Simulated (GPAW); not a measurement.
# Deformation density of monolayer TiS₂

Monolayer TiS₂, with a = 3.410 Å in the plane. Plotted is the density by PBE in GPAW (a 600 eV cutoff and 9 × 9 × 1 k-points) minus the superposed densities of free spherical atoms, in a plane that holds the shortest Ti–S distance. The geometry is the one relaxed with PBE. Red marks more electrons than in the free atoms, blue fewer; grey discs hide the 0.65 Å about each nucleus in or near the plane.

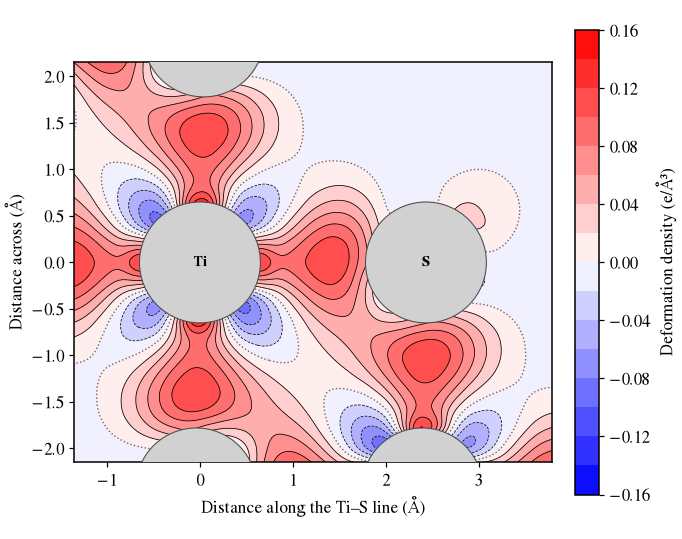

Ti and S are 2.43 Å apart. Halfway between them the deformation density is 0.112 e/Å³. Counted over the region closer to an atom than to any other, the charges are S −0.12 e and Ti +0.24 e (positive where electrons were lost). In the whole cell, more than half an ångström from the nuclei, the deformation density runs from −0.320 to 0.256 e/Å³.

Values given without a source come from calculations.

Cost of the run (GPAW, SCF and density, PBE, TiS2, 3 atoms, k-mesh 9×9×1, cutoff 600 eV): 13 s of wall time on 4 MPI ranks of Arm Neoverse N1, shared host.
